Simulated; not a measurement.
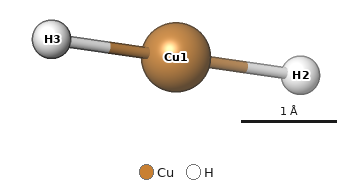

**Figure 1.** The structure as given in the input (ball-and-stick view, seen at a tilt; atoms are numbered from 1 in the order of the input). Sticks mark near contacts. Bond lengths as drawn: Cu–H 1.55 Å.

CuH₂ (charge −1): single-point calculation

System: CuH₂, charge −1.
Method: CCSD(T)/STO-3G, RHF.

The run did not end well. The geometry comes from this level: GFN2-xTB.

### Input
```yaml
crystal:
  periodic: [false, false, false]
  atoms:
    - {symbol: Cu, position_ang: [0.000160, 0.000090, 0.000010]}
    - {symbol: H, position_ang: [-0.017570, -0.021680, 1.552660]}
    - {symbol: H, position_ang: [0.017410, 0.021590, -1.552670]}
basis:
  gaussian:
    orbitals: STO-3G
scf:
  omitted_lower_state_checks: [cluster_reference, increment]
correlation:
  method: ccsd_t
  frozen_orbitals: {Cu: 5, H: 0}
total_charge: -1
accuracy: high
```

Machine: 1 thread of Arm Neoverse V1, 24 GiB of memory available, shared host.

Command:
```bash
dft run job.yaml --threads 1 --pin off --max-ram 2610MiB --events-out events.jsonl --progress --plain --runs-dir runs
```

### The program's output
```
Functional definition: HF
  name "HF"
  exchange = exact_x
  correlation = 0
these checks for a lower state are left out or cut short: cluster_reference, increment
232 factors; integrals over basis functions are off by at most 8.4e-9 eV
mean field evaluation 1: about -43791.1354 eV, gradient 9.0e1 eV
mean field evaluation 2: about -43791.1541 eV, gradient 9.0e1 eV
mean field evaluation 4: about -44066.1730 eV, gradient 6.0e1 eV
mean field evaluation 8: about -44067.3014 eV, gradient 6.0e1 eV
mean field evaluation 16: about -44117.2507 eV, gradient 1.5e1 eV
mean field evaluation 32: about -44117.5072 eV, gradient 5.9e-9 eV
mean field evaluation 64: about -44117.5070 eV, gradient 2.7e-2 eV
mean field evaluation 96: about -44117.5072 eV, gradient 4.0e-5 eV
mean field evaluation 128: about -44117.5061 eV, gradient 2.2e-1 eV
mean field evaluation 160: about -44097.7659 eV, gradient 1.5e1 eV
mean field evaluation 192: about -44117.3715 eV, gradient 9.6e-4 eV
mean field evaluation 224: about -44117.3461 eV, gradient 5.3e-1 eV
mean field -44117.50719295 eV, -1621.2884854204 hartree, gradient 2.4e-8 eV, S^2 0.000000; 14 other end points of the search recorded, 0 dependent functions left out; unrestricted orbitals would lower it
5 core orbitals not correlated: weight in the atoms' cores, before any rotation towards them, 1.000 or more for the frozen orbitals, at most 0.000 for the correlated occupied ones
reference -44117.50719295 eV, -1621.2884854204 hartree; 11, 11 occupied and 4, 4 virtual orbitals, 232 factors
second order -1.65631271 eV of doubles, -0.00000000 eV of singles
cycle   1  -2.08887803 eV  change   -4.3e-1 eV  update   9.0e-2
cycle   2  -2.49012618 eV  change   -4.0e-1 eV  update   5.7e-2
cycle   3  -2.71951396 eV  change   -2.3e-1 eV  update   4.1e-2
cycle   4  -2.87397935 eV  change   -1.5e-1 eV  update   3.1e-2
cycle   5  -3.14924606 eV  change   -2.8e-1 eV  update   2.5e-2
cycle   6  -3.22641401 eV  change   -7.7e-2 eV  update   1.7e-2
cycle   7  -3.27963002 eV  change   -5.3e-2 eV  update   1.3e-2
cycle   8  -3.28746298 eV  change   -7.8e-3 eV  update   1.2e-2
cycle   9  -3.29041692 eV  change   -3.0e-3 eV  update   1.2e-2
cycle  10  -3.28725545 eV  change    3.2e-3 eV  update   1.2e-2
cycle  11  -3.28969993 eV  change   -2.4e-3 eV  update   1.2e-2
cycle  12  -3.28611398 eV  change    3.6e-3 eV  update   1.2e-2
cycle  13  -3.27277771 eV  change    1.3e-2 eV  update   1.1e-2
cycle  14  -3.28244954 eV  change   -9.7e-3 eV  update   9.2e-3
cycle  15  -3.28115733 eV  change    1.3e-3 eV  update   8.4e-3
cycle  16  -3.29403303 eV  change   -1.3e-2 eV  update   7.8e-3
cycle  17  -3.30847083 eV  change   -1.4e-2 eV  update   7.6e-3
cycle  18  -3.32999444 eV  change   -2.2e-2 eV  update   7.5e-3
cycle  19  -3.36953536 eV  change   -4.0e-2 eV  update   7.4e-3
cycle  20  -3.40278278 eV  change   -3.3e-2 eV  update   7.1e-3
cycle  21  -3.44097997 eV  change   -3.8e-2 eV  update   6.9e-3
cycle  22  -3.46319795 eV  change   -2.2e-2 eV  update   6.7e-3
cycle  23  -3.47643739 eV  change   -1.3e-2 eV  update   6.5e-3
cycle  24  -3.48131589 eV  change   -4.9e-3 eV  update   6.5e-3
cycle  25  -3.48172228 eV  change   -4.1e-4 eV  update   6.5e-3
cycle  26  -3.48248379 eV  change   -7.6e-4 eV  update   6.5e-3
cycle  27  -3.47838853 eV  change    4.1e-3 eV  update   6.5e-3
cycle  28  -3.54014091 eV  change   -6.2e-2 eV  update   6.5e-3
cycle  29  -3.59262276 eV  change   -5.2e-2 eV  update   6.1e-3
cycle  30  -3.60949572 eV  change   -1.7e-2 eV  update   5.6e-3
cycle  31  -3.60872594 eV  change    7.7e-4 eV  update   5.5e-3
cycle  32  -3.60983605 eV  change   -1.1e-3 eV  update   5.5e-3
cycle  33  -3.60950339 eV  change    3.3e-4 eV  update   5.5e-3
cycle  34  -3.62192318 eV  change   -1.2e-2 eV  update   5.5e-3
cycle  35  -3.64500898 eV  change   -2.3e-2 eV  update   5.3e-3
cycle  36  -3.70034254 eV  change   -5.5e-2 eV  update   5.1e-3
cycle  37  -3.76304365 eV  change   -6.3e-2 eV  update   4.3e-3
cycle  38  -3.78870734 eV  change   -2.6e-2 eV  update   3.3e-3
cycle  39  -3.80255703 eV  change   -1.4e-2 eV  update   2.6e-3
cycle  40  -3.81373679 eV  change   -1.1e-2 eV  update   2.4e-3
cycle  41  -3.81837655 eV  change   -4.6e-3 eV  update   1.7e-3
cycle  42  -3.82319381 eV  change   -4.8e-3 eV  update   1.1e-3
cycle  43  -3.82661770 eV  change   -3.4e-3 eV  update   7.6e-4
cycle  44  -3.82734588 eV  change   -7.3e-4 eV  update   5.8e-4
cycle  45  -3.82815711 eV  change   -8.1e-4 eV  update   5.2e-4
cycle  46  -3.82823606 eV  change   -7.9e-5 eV  update   5.0e-4
cycle  47  -3.82831115 eV  change   -7.5e-5 eV  update   4.7e-4
cycle  48  -3.82788529 eV  change    4.3e-4 eV  update   4.3e-4
cycle  49  -3.82742483 eV  change    4.6e-4 eV  update   3.8e-4
cycle  50  -3.82713012 eV  change    2.9e-4 eV  update   3.5e-4
cycle  51  -3.82723368 eV  change   -1.0e-4 eV  update   3.5e-4
cycle  52  -3.82766616 eV  change   -4.3e-4 eV  update   3.5e-4
cycle  53  -3.82781547 eV  change   -1.5e-4 eV  update   3.5e-4
cycle  54  -3.82771073 eV  change    1.0e-4 eV  update   3.5e-4
cycle  55  -3.82742200 eV  change    2.9e-4 eV  update   3.5e-4
cycle  56  -3.82737711 eV  change    4.5e-5 eV  update   3.4e-4
cycle  57  -3.82741038 eV  change   -3.3e-5 eV  update   3.4e-4
cycle  58  -3.82753134 eV  change   -1.2e-4 eV  update   3.4e-4
cycle  59  -3.82754913 eV  change   -1.8e-5 eV  update   3.4e-4
cycle  60  -3.82754611 eV  change    3.0e-6 eV  update   3.4e-4
cycle  61  -3.82753577 eV  change    1.0e-5 eV  update   3.4e-4
cycle  62  -3.82743044 eV  change    1.1e-4 eV  update   3.4e-4
cycle  63  -3.82733475 eV  change    9.6e-5 eV  update   3.4e-4
cycle  64  -3.82744817 eV  change   -1.1e-4 eV  update   3.4e-4
cycle  65  -3.82749325 eV  change   -4.5e-5 eV  update   3.4e-4
cycle  66  -3.82741765 eV  change    7.6e-5 eV  update   3.4e-4
cycle  67  -3.82740680 eV  change    1.1e-5 eV  update   3.4e-4
cycle  68  -3.82746628 eV  change   -5.9e-5 eV  update   3.4e-4
cycle  69  -3.82757908 eV  change   -1.1e-4 eV  update   3.4e-4
cycle  70  -3.82761922 eV  change   -4.0e-5 eV  update   3.4e-4
cycle  71  -3.82756685 eV  change    5.2e-5 eV  update   3.4e-4
cycle  72  -3.82738727 eV  change    1.8e-4 eV  update   3.3e-4
cycle  73  -3.82716538 eV  change    2.2e-4 eV  update   3.3e-4
cycle  74  -3.82705493 eV  change    1.1e-4 eV  update   3.2e-4
cycle  75  -3.82715752 eV  change   -1.0e-4 eV  update   3.2e-4
cycle  76  -3.82703035 eV  change    1.3e-4 eV  update   3.2e-4
cycle  77  -3.82696169 eV  change    6.9e-5 eV  update   3.2e-4
cycle  78  -3.82681367 eV  change    1.5e-4 eV  update   3.2e-4
cycle  79  -3.82693381 eV  change   -1.2e-4 eV  update   3.2e-4
cycle  80  -3.82703930 eV  change   -1.1e-4 eV  update   3.1e-4
cycle  81  -3.82730015 eV  change   -2.6e-4 eV  update   3.0e-4
cycle  82  -3.82740153 eV  change   -1.0e-4 eV  update   2.9e-4
cycle  83  -3.82732886 eV  change    7.3e-5 eV  update   2.9e-4
cycle  84  -3.82796565 eV  change   -6.4e-4 eV  update   2.9e-4
cycle  85  -3.82844539 eV  change   -4.8e-4 eV  update   2.9e-4
cycle  86  -3.82849383 eV  change   -4.8e-5 eV  update   3.0e-4
cycle  87  -3.82857951 eV  change   -8.6e-5 eV  update   3.0e-4
cycle  88  -3.82864870 eV  change   -6.9e-5 eV  update   3.0e-4
cycle  89  -3.82866128 eV  change   -1.3e-5 eV  update   3.0e-4
cycle  90  -3.82866345 eV  change   -2.2e-6 eV  update   3.0e-4
cycle  91  -3.82859413 eV  change    6.9e-5 eV  update   2.9e-4
cycle  92  -3.82870802 eV  change   -1.1e-4 eV  update   2.9e-4
cycle  93  -3.82854981 eV  change    1.6e-4 eV  update   3.0e-4
cycle  94  -3.82896173 eV  change   -4.1e-4 eV  update   2.8e-4
cycle  95  -3.82935525 eV  change   -3.9e-4 eV  update   2.6e-4
cycle  96  -3.82963650 eV  change   -2.8e-4 eV  update   2.4e-4
cycle  97  -3.82947836 eV  change    1.6e-4 eV  update   1.7e-4
cycle  98  -3.82940499 eV  change    7.3e-5 eV  update   1.4e-4
cycle  99  -3.82944088 eV  change   -3.6e-5 eV  update   1.2e-4
cycle 100  -3.82963412 eV  change   -1.9e-4 eV  update   1.1e-4
cycle 101  -3.83004046 eV  change   -4.1e-4 eV  update   1.1e-4
cycle 102  -3.83047596 eV  change   -4.4e-4 eV  update   9.6e-5
cycle 103  -3.83084580 eV  change   -3.7e-4 eV  update   8.7e-5
cycle 104  -3.83086399 eV  change   -1.8e-5 eV  update   8.3e-5
cycle 105  -3.83083688 eV  change    2.7e-5 eV  update   8.3e-5
cycle 106  -3.83079922 eV  change    3.8e-5 eV  update   8.1e-5
cycle 107  -3.83081655 eV  change   -1.7e-5 eV  update   7.8e-5
cycle 108  -3.83085977 eV  change   -4.3e-5 eV  update   7.7e-5
cycle 109  -3.83083769 eV  change    2.2e-5 eV  update   7.7e-5
cycle 110  -3.83085331 eV  change   -1.6e-5 eV  update   7.8e-5
cycle 111  -3.83085136 eV  change    2.0e-6 eV  update   7.7e-5
cycle 112  -3.83082447 eV  change    2.7e-5 eV  update   7.7e-5
cycle 113  -3.83087231 eV  change   -4.8e-5 eV  update   7.7e-5
cycle 114  -3.83087658 eV  change   -4.3e-6 eV  update   7.7e-5
cycle 115  -3.83089922 eV  change   -2.3e-5 eV  update   7.7e-5
cycle 116  -3.83096820 eV  change   -6.9e-5 eV  update   7.7e-5
cycle 117  -3.83109126 eV  change   -1.2e-4 eV  update   7.7e-5
cycle 118  -3.83127004 eV  change   -1.8e-4 eV  update   7.3e-5
cycle 119  -3.83129268 eV  change   -2.3e-5 eV  update   6.7e-5
cycle 120  -3.83130627 eV  change   -1.4e-5 eV  update   6.2e-5
cycle 121  -3.83137404 eV  change   -6.8e-5 eV  update   5.4e-5
cycle 122  -3.83143071 eV  change   -5.7e-5 eV  update   4.8e-5
cycle 123  -3.83140203 eV  change    2.9e-5 eV  update   4.6e-5
cycle 124  -3.83133052 eV  change    7.2e-5 eV  update   4.6e-5
cycle 125  -3.83135667 eV  change   -2.6e-5 eV  update   4.6e-5
cycle 126  -3.83135943 eV  change   -2.8e-6 eV  update   4.6e-5
cycle 127  -3.83136739 eV  change   -8.0e-6 eV  update   4.6e-5
cycle 128  -3.83132192 eV  change    4.5e-5 eV  update   4.6e-5
cycle 129  -3.83131993 eV  change    2.0e-6 eV  update   4.6e-5
cycle 130  -3.83131108 eV  change    8.9e-6 eV  update   4.7e-5
cycle 131  -3.83132035 eV  change   -9.3e-6 eV  update   4.4e-5
cycle 132  -3.83132739 eV  change   -7.0e-6 eV  update   4.2e-5
cycle 133  -3.83134631 eV  change   -1.9e-5 eV  update   4.2e-5
cycle 134  -3.83128180 eV  change    6.5e-5 eV  update   4.2e-5
cycle 135  -3.83127273 eV  change    9.1e-6 eV  update   4.2e-5
cycle 136  -3.83127315 eV  change   -4.2e-7 eV  update   4.2e-5
cycle 137  -3.83128473 eV  change   -1.2e-5 eV  update   4.3e-5
cycle 138  -3.83117322 eV  change    1.1e-4 eV  update   4.2e-5
cycle 139  -3.83114037 eV  change    3.3e-5 eV  update   3.8e-5
cycle 140  -3.83125036 eV  change   -1.1e-4 eV  update   3.4e-5
cycle 141  -3.83126609 eV  change   -1.6e-5 eV  update   2.6e-5
cycle 142  -3.83126627 eV  change   -1.8e-7 eV  update   2.4e-5
cycle 143  -3.83131029 eV  change   -4.4e-5 eV  update   2.3e-5
cycle 144  -3.83135283 eV  change   -4.3e-5 eV  update   2.1e-5
cycle 145  -3.83137499 eV  change   -2.2e-5 eV  update   2.0e-5
cycle 146  -3.83136409 eV  change    1.1e-5 eV  update   2.0e-5
cycle 147  -3.83134434 eV  change    2.0e-5 eV  update   1.9e-5
cycle 148  -3.83133104 eV  change    1.3e-5 eV  update   1.9e-5
cycle 149  -3.83133196 eV  change   -9.2e-7 eV  update   1.9e-5
cycle 150  -3.83132757 eV  change    4.4e-6 eV  update   1.9e-5
cycle 151  -3.83130330 eV  change    2.4e-5 eV  update   1.8e-5
cycle 152  -3.83127969 eV  change    2.4e-5 eV  update   1.7e-5
cycle 153  -3.83124909 eV  change    3.1e-5 eV  update   1.7e-5
cycle 154  -3.83123942 eV  change    9.7e-6 eV  update   1.7e-5
cycle 155  -3.83121506 eV  change    2.4e-5 eV  update   1.7e-5
cycle 156  -3.83120745 eV  change    7.6e-6 eV  update   1.7e-5
cycle 157  -3.83119538 eV  change    1.2e-5 eV  update   1.7e-5
cycle 158  -3.83120082 eV  change   -5.4e-6 eV  update   1.7e-5
cycle 159  -3.83120951 eV  change   -8.7e-6 eV  update   1.7e-5
cycle 160  -3.83121505 eV  change   -5.5e-6 eV  update   1.5e-5
cycle 161  -3.83122868 eV  change   -1.4e-5 eV  update   1.3e-5
cycle 162  -3.83124659 eV  change   -1.8e-5 eV  update   1.2e-5
cycle 163  -3.83125911 eV  change   -1.3e-5 eV  update   1.2e-5
cycle 164  -3.83126779 eV  change   -8.7e-6 eV  update   1.1e-5
cycle 165  -3.83127347 eV  change   -5.7e-6 eV  update   1.1e-5
cycle 166  -3.83126848 eV  change    5.0e-6 eV  update   1.1e-5
cycle 167  -3.83126089 eV  change    7.6e-6 eV  update   1.1e-5
cycle 168  -3.83126170 eV  change   -8.1e-7 eV  update   1.1e-5
cycle 169  -3.83126229 eV  change   -5.9e-7 eV  update   1.1e-5
cycle 170  -3.83126694 eV  change   -4.6e-6 eV  update   1.1e-5
cycle 171  -3.83127074 eV  change   -3.8e-6 eV  update   1.1e-5
cycle 172  -3.83126385 eV  change    6.9e-6 eV  update   1.1e-5
cycle 173  -3.83123999 eV  change    2.4e-5 eV  update   1.1e-5
cycle 174  -3.83123376 eV  change    6.2e-6 eV  update   1.1e-5
cycle 175  -3.83122405 eV  change    9.7e-6 eV  update   1.0e-5
cycle 176  -3.83123237 eV  change   -8.3e-6 eV  update   1.0e-5
cycle 177  -3.83124131 eV  change   -8.9e-6 eV  update   9.3e-6
cycle 178  -3.83122311 eV  change    1.8e-5 eV  update   9.1e-6
cycle 179  -3.83121341 eV  change    9.7e-6 eV  update   9.2e-6
cycle 180  -3.83122058 eV  change   -7.2e-6 eV  update   9.2e-6
cycle 181  -3.83123908 eV  change   -1.8e-5 eV  update   9.2e-6
cycle 182  -3.83123868 eV  change    4.0e-7 eV  update   9.2e-6
cycle 183  -3.83124162 eV  change   -2.9e-6 eV  update   9.4e-6
cycle 184  -3.83122434 eV  change    1.7e-5 eV  update   9.5e-6
cycle 185  -3.83121935 eV  change    5.0e-6 eV  update   9.1e-6
cycle 186  -3.83122229 eV  change   -2.9e-6 eV  update   9.1e-6
cycle 187  -3.83122156 eV  change    7.3e-7 eV  update   9.0e-6
cycle 188  -3.83122883 eV  change   -7.3e-6 eV  update   8.7e-6
cycle 189  -3.83125270 eV  change   -2.4e-5 eV  update   7.9e-6
cycle 190  -3.83126492 eV  change   -1.2e-5 eV  update   6.8e-6
cycle 191  -3.83126395 eV  change    9.6e-7 eV  update   6.5e-6
cycle 192  -3.83126809 eV  change   -4.1e-6 eV  update   6.5e-6
cycle 193  -3.83124287 eV  change    2.5e-5 eV  update   6.6e-6
cycle 194  -3.83123178 eV  change    1.1e-5 eV  update   6.3e-6
cycle 195  -3.83120917 eV  change    2.3e-5 eV  update   6.2e-6
cycle 196  -3.83120441 eV  change    4.8e-6 eV  update   5.6e-6
cycle 197  -3.83120352 eV  change    8.9e-7 eV  update   5.4e-6
cycle 198  -3.83119826 eV  change    5.3e-6 eV  update   5.4e-6
cycle 199  -3.83121231 eV  change   -1.4e-5 eV  update   5.5e-6
cycle 200  -3.83122851 eV  change   -1.6e-5 eV  update   5.2e-6
cycle 201  -3.83122883 eV  change   -3.2e-7 eV  update   5.2e-6
cycle 202  -3.83123388 eV  change   -5.1e-6 eV  update   5.0e-6
cycle 203  -3.83124679 eV  change   -1.3e-5 eV  update   4.8e-6
cycle 204  -3.83126043 eV  change   -1.4e-5 eV  update   4.6e-6
cycle 205  -3.83125750 eV  change    2.9e-6 eV  update   4.5e-6
cycle 206  -3.83125950 eV  change   -2.0e-6 eV  update   4.5e-6
cycle 207  -3.83125990 eV  change   -4.0e-7 eV  update   4.5e-6
cycle 208  -3.83126015 eV  change   -2.5e-7 eV  update   4.5e-6
cycle 209  -3.83125806 eV  change    2.1e-6 eV  update   4.6e-6
cycle 210  -3.83125329 eV  change    4.8e-6 eV  update   4.3e-6
cycle 211  -3.83124566 eV  change    7.6e-6 eV  update   3.9e-6
cycle 212  -3.83124613 eV  change   -4.7e-7 eV  update   2.8e-6
cycle 213  -3.83124254 eV  change    3.6e-6 eV  update   2.0e-6
cycle 214  -3.83123817 eV  change    4.4e-6 eV  update   1.6e-6
cycle 215  -3.83124027 eV  change   -2.1e-6 eV  update   1.4e-6
cycle 216  -3.83124385 eV  change   -3.6e-6 eV  update   1.1e-6
cycle 217  -3.83124664 eV  change   -2.8e-6 eV  update   9.6e-7
cycle 218  -3.83124826 eV  change   -1.6e-6 eV  update   8.8e-7
cycle 219  -3.83124819 eV  change    7.9e-8 eV  update   8.4e-7
cycle 220  -3.83124709 eV  change    1.1e-6 eV  update   8.2e-7
cycle 221  -3.83124658 eV  change    5.2e-7 eV  update   8.3e-7
cycle 222  -3.83124690 eV  change   -3.3e-7 eV  update   8.3e-7
cycle 223  -3.83124765 eV  change   -7.5e-7 eV  update   8.3e-7
cycle 224  -3.83124756 eV  change    9.3e-8 eV  update   8.2e-7
cycle 225  -3.83124754 eV  change    1.8e-8 eV  update   8.3e-7
cycle 226  -3.83124692 eV  change    6.2e-7 eV  update   8.1e-7
cycle 227  -3.83124652 eV  change    4.0e-7 eV  update   8.0e-7
cycle 228  -3.83124649 eV  change    2.2e-8 eV  update   7.9e-7
cycle 229  -3.83124596 eV  change    5.4e-7 eV  update   7.9e-7
cycle 230  -3.83124676 eV  change   -8.0e-7 eV  update   8.0e-7
cycle 231  -3.83124667 eV  change    9.1e-8 eV  update   7.7e-7
cycle 232  -3.83124513 eV  change    1.5e-6 eV  update   7.5e-7
cycle 233  -3.83124344 eV  change    1.7e-6 eV  update   7.1e-7
cycle 234  -3.83124416 eV  change   -7.2e-7 eV  update   6.3e-7
cycle 235  -3.83124587 eV  change   -1.7e-6 eV  update   5.7e-7
cycle 236  -3.83124919 eV  change   -3.3e-6 eV  update   4.6e-7
cycle 237  -3.83125061 eV  change   -1.4e-6 eV  update   4.1e-7
cycle 238  -3.83125118 eV  change   -5.7e-7 eV  update   4.1e-7
cycle 239  -3.83125185 eV  change   -6.7e-7 eV  update   4.1e-7
cycle 240  -3.83125231 eV  change   -4.6e-7 eV  update   3.9e-7
cycle 241  -3.83125276 eV  change   -4.5e-7 eV  update   3.8e-7
cycle 242  -3.83125214 eV  change    6.2e-7 eV  update   3.8e-7
cycle 243  -3.83125185 eV  change    2.9e-7 eV  update   3.8e-7
cycle 244  -3.83125164 eV  change    2.1e-7 eV  update   3.8e-7
cycle 245  -3.83125153 eV  change    1.0e-7 eV  update   3.8e-7
cycle 246  -3.83125144 eV  change    8.8e-8 eV  update   3.8e-7
cycle 247  -3.83125170 eV  change   -2.6e-7 eV  update   3.8e-7
cycle 248  -3.83125172 eV  change   -1.3e-8 eV  update   3.9e-7
cycle 249  -3.83125154 eV  change    1.7e-7 eV  update   3.9e-7
cycle 250  -3.83125134 eV  change    2.0e-7 eV  update   3.8e-7
cycle 251  -3.83125129 eV  change    5.2e-8 eV  update   3.8e-7
cycle 252  -3.83125138 eV  change   -8.6e-8 eV  update   3.8e-7
cycle 253  -3.83125139 eV  change   -1.6e-8 eV  update   3.8e-7
cycle 254  -3.83125142 eV  change   -3.1e-8 eV  update   3.8e-7
cycle 255  -3.83125144 eV  change   -1.5e-8 eV  update   3.7e-7
cycle 256  -3.83125130 eV  change    1.4e-7 eV  update   3.7e-7
cycle 257  -3.83125162 eV  change   -3.2e-7 eV  update   3.7e-7
cycle 258  -3.83125173 eV  change   -1.1e-7 eV  update   3.7e-7
cycle 259  -3.83125165 eV  change    8.4e-8 eV  update   3.8e-7
cycle 260  -3.83125165 eV  change   1.3e-10 eV  update   3.7e-7
cycle 261  -3.83125166 eV  change   -1.0e-8 eV  update   3.7e-7
cycle 262  -3.83125164 eV  change    2.1e-8 eV  update   3.7e-7
cycle 263  -3.83125167 eV  change   -3.3e-8 eV  update   3.7e-7
cycle 264  -3.83125165 eV  change    1.7e-8 eV  update   3.8e-7
cycle 265  -3.83125182 eV  change   -1.6e-7 eV  update   3.7e-7
cycle 266  -3.83125184 eV  change   -1.7e-8 eV  update   3.7e-7
cycle 267  -3.83125187 eV  change   -3.7e-8 eV  update   3.6e-7
cycle 268  -3.83125209 eV  change   -2.2e-7 eV  update   3.6e-7
cycle 269  -3.83125228 eV  change   -1.9e-7 eV  update   3.7e-7
cycle 270  -3.83125219 eV  change    9.6e-8 eV  update   3.7e-7
cycle 271  -3.83125216 eV  change    2.2e-8 eV  update   3.7e-7
cycle 272  -3.83125239 eV  change   -2.3e-7 eV  update   3.7e-7
cycle 273  -3.83125282 eV  change   -4.3e-7 eV  update   3.6e-7
cycle 274  -3.83125276 eV  change    5.7e-8 eV  update   3.7e-7
cycle 275  -3.83125308 eV  change   -3.2e-7 eV  update   3.7e-7
cycle 276  -3.83125277 eV  change    3.1e-7 eV  update   3.6e-7
cycle 277  -3.83125255 eV  change    2.2e-7 eV  update   3.6e-7
cycle 278  -3.83125303 eV  change   -4.8e-7 eV  update   3.5e-7
cycle 279  -3.83125296 eV  change    7.5e-8 eV  update   2.8e-7
cycle 280  -3.83125304 eV  change   -8.0e-8 eV  update   2.3e-7
cycle 281  -3.83125338 eV  change   -3.5e-7 eV  update   1.9e-7
cycle 282  -3.83125431 eV  change   -9.2e-7 eV  update   1.8e-7
cycle 283  -3.83125450 eV  change   -1.9e-7 eV  update   1.6e-7
cycle 284  -3.83125425 eV  change    2.5e-7 eV  update   1.6e-7
cycle 285  -3.83125415 eV  change    9.8e-8 eV  update   1.6e-7
cycle 286  -3.83125427 eV  change   -1.2e-7 eV  update   1.6e-7
cycle 287  -3.83125413 eV  change    1.4e-7 eV  update   1.6e-7
cycle 288  -3.83125419 eV  change   -5.3e-8 eV  update   1.6e-7
cycle 289  -3.83125484 eV  change   -6.5e-7 eV  update   1.6e-7
cycle 290  -3.83125507 eV  change   -2.3e-7 eV  update   1.4e-7
cycle 291  -3.83125516 eV  change   -9.0e-8 eV  update   1.4e-7
cycle 292  -3.83125518 eV  change   -2.5e-8 eV  update   1.3e-7
cycle 293  -3.83125513 eV  change    5.2e-8 eV  update   1.3e-7
cycle 294  -3.83125501 eV  change    1.3e-7 eV  update   1.3e-7
cycle 295  -3.83125487 eV  change    1.4e-7 eV  update   1.3e-7
cycle 296  -3.83125481 eV  change    5.6e-8 eV  update   1.3e-7
cycle 297  -3.83125490 eV  change   -8.9e-8 eV  update   1.3e-7
cycle 298  -3.83125478 eV  change    1.2e-7 eV  update   1.3e-7
cycle 299  -3.83125475 eV  change    3.2e-8 eV  update   1.3e-7
Error: not converged in 300 cycles: update norm 1.268e-7, energy change 3.841e-8 eV, smallest ratio of the change in the update to the step in singles and doubles: 1.3e-2
```

### What the run reported

```tsv
quantity	value
outcome	not converged
wall time	1.2 s
peak memory	0.081 GiB
```

The run did not converge: “not converged in 300 cycles: update norm 1.268e-7, energy change 3.841e-8 eV, smallest ratio of the change in the update to the step in singles and doubles: 1.3e-2” Its last values are not results.
